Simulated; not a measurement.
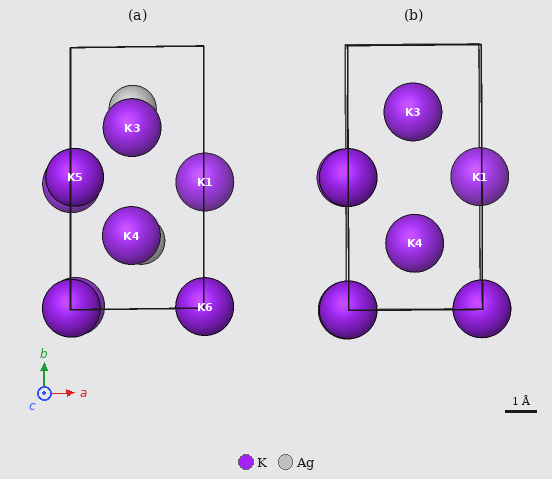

The structure of solid K₃Ag (a generated structure, set up in P1) (coarse preliminary run) before (left) and after (right) a relaxation, at one scale.

Style: spheres-only. Shown: the cell of the calculation, along the c axis.

These are results of DFT PBE, scalar-relativistic, plane waves, PAW, not measurements.

Input file:
```yaml
crystal:
  lattice:
    - [-0.027201561, -4.3444451248, 0.0317530226]
    - [-8.5455925737, -0.0544031221, -0.0411884896]
    - [-0.0539941628, 0.0832503393, -11.3971889739]
  atoms:
    - { symbol: K, position: [1.0078648633, 0.4809323542, 0.1572202134] }
    - { symbol: K, position: [1.0383818949, 1.0126503314, 0.1760779436] }
    - { symbol: K, position: [0.4620174971, 0.6920688485, 0.4999530138] }
    - { symbol: K, position: [0.4570184093, 0.2803506838, 0.4899322318] }
    - { symbol: K, position: [1.0309621553, 0.5051917506, 0.8219565689] }
    - { symbol: K, position: [1.0065053394, 1.0058034098, 0.8248281184] }
    - { symbol: Ag, position: [0.466665445, 0.7632112565, 0.0132242371] }
    - { symbol: Ag, position: [0.5305843957, 0.2597913652, 0.0168076732] }
basis:
  ecutwfc: 420
kpoints:
  mp_grid: { grid: [6, 4, 2] }
hamiltonian:
  xc: pbe
scf:
  occupations: { method: gaussian, width: 0.2 }
  lower_state_search: "off"
output:
  forces: true
  stress: true
  eigenvalues: true
relax:
  adjacent_minimum: "off"
  f_tol: 0.025
  max_steps: 60
  cell: { stress_tol: 0.25 }
```

Launched with:
```bash
dft run input.yaml --threads 1 --pin off --max-ram 2048MiB --backend cpu --events-out ev --progress --plain --runs-dir out
```

**What changed between the two?**

The run was cut off at its time limit before the relaxation converged, so the last structure is only a point on the way. The largest move relative to the cell is that of K3, 0.49 Å along [1 2 0]. By element the largest moves are K 0.49 Å, Ag 0.24 Å. The volume changes by −0.8 %, with a 4.345 → 4.359 Å (+0.3 %), b 8.546 → 8.632 Å (+1.0 %), c 11.398 → 11.157 Å (−2.1 %), α 89.5° → 89.7°, β 90.8° → 90.0°, γ 89.3° → 89.8°. Some distances before and after: K3–K4 3.522 → 4.283 Å, K1–Ag8 3.239 → 3.616 Å, K5–Ag7 3.967 → 3.646 Å, K1–K2 4.006 → 4.317 Å. Bond angles that change, for instance: Ag7–K5–Ag8 106.9° → 116.3°, Ag7–K6–Ag8 106.8° → 115.0°, Ag8–K1–Ag8 82.2° → 74.0°. The space group stays P1 (No. 1). The energy falls by 0.301 eV per cell of the calculation in 3 geometry steps. Largest force component: 0.49 eV/Å at the start, 0.016 eV/Å at the end. Pressure: 0.20 GPa at the start and 0.02 GPa at the end. Cost: 4.9 min on 1 thread of Arm Neoverse V2, on a shared host, peak memory 0.85 GiB.
